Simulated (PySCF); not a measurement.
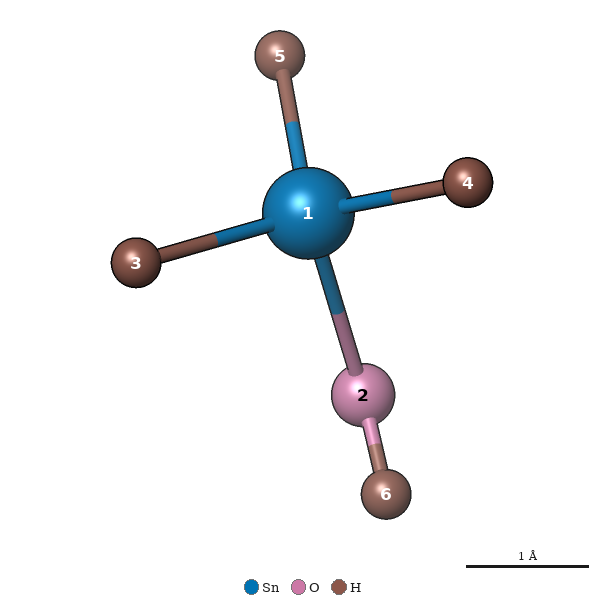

Numbered structure. The computed structure is the end point of a PBE0-D4/def2-TZVP optimisation. No frequency run is at hand to confirm it as a minimum.

List the bonds and their lengths.

```csv
bond,length (Å)
Sn1–O2,1.970
Sn1–H3,1.709
Sn1–H4,1.709
Sn1–H5,1.698
O2–H6,0.959
```

The PBE0-D4/def2-TZVP relaxation behind this (6 atoms in its input) took 27 s of wall time on 4 threads of Arm Neoverse V2. The host was shared, so the time is rough.
